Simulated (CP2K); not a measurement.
# 75SiO₂–25Na₂O (mol %) glass: how the network is joined

A 75SiO₂–25Na₂O (mol %) glass at 2.45 g/cm³. 72 atoms were melted at 4000 K with the pair potential of Pedone and co-workers (2006) and cooled to 300 K at 800 K/ps. After that cell and atoms were relaxed with PBE in CP2K.

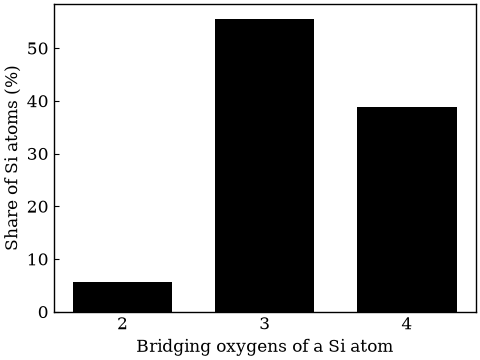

All 18 Si atoms have four oxygen neighbours. Bonds to Na aren't counted here. An oxygen bridges where it is bound to two or more Si atoms: 30 of the 42 oxygens do, 12 hang on one such atom. On average a Si atom has 3.33 bridging oxygens. The composition alone fixes this mean: with 42 oxygens for 18 fourfold Si atoms and no oxygen left over, it has to be 8 − 2 × 42/18 = 3.33. The spread about it is the melt's doing. Neighbouring units (each a Si atom with its oxygens) share one corner each, never an edge.

Unless a measurement is named, the values are calculated.

The run (CP2K, relaxation, PBE, Na2Si3O7, 72 atoms, k-mesh 1×1×1, basis DZVP-MOLOPT-SR-GTH) took 22 min on 8 MPI ranks of Intel Xeon at 2.70GHz, shared host.
